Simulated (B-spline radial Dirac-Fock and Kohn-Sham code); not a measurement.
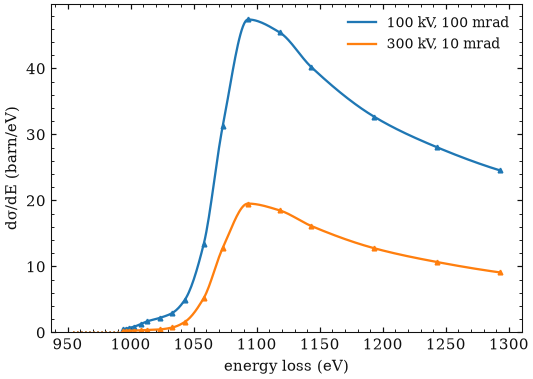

Figure. Energy-differential cross section of an inner-shell edge in electron energy loss, for the beam voltage and collection angle in the key. Species: atomic Rg, N6 (4f5/2) edge at 993.1 eV (a computed orbital energy). Method: the first Born approximation on oscillator strengths in a Dirac–Hartree–Slater potential with a Latter tail, continuum alone (no white lines or fine structure) (computed with a radial B-spline solver).

Summarise the result.

The spectrum shows a delayed maximum about 100 eV above the edge: 0.45 b/eV just above threshold, 47 b/eV at most and 25 b/eV 300 eV higher, for 100 kV, 100 mrad. Integrated over the first 100 eV that is 1370 b. For 300 kV, 10 mrad the peak is 20 b/eV.
